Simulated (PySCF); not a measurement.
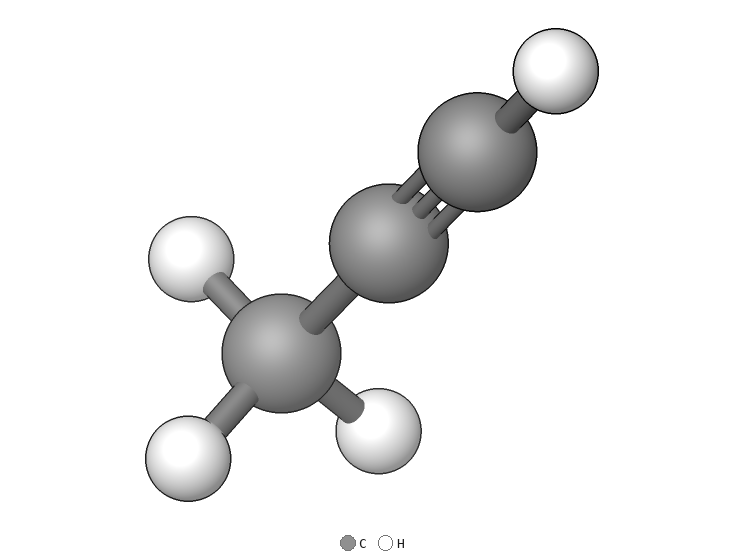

A ball-and-stick model of a molecule.

The geometry was computed by an optimisation with PBE0-D3(BJ)/def2-TZVP. No frequency run is at hand to confirm it as a minimum.

What does the picture show?

The molecule is C3H4. Its SMILES string is `C#CC`. It has no ring. Among its groups: alkyne. The point group is C3v. Coordination: 2 C linear; 1 C tetrahedral.

The PBE0-D3(BJ)/def2-TZVP geometry optimisation behind this (7 atoms in its input) took 13 s (wall time) on one thread of AMD EPYC 9R45, with a peak memory of 0.48 GiB. The host was shared, so the time is rough.
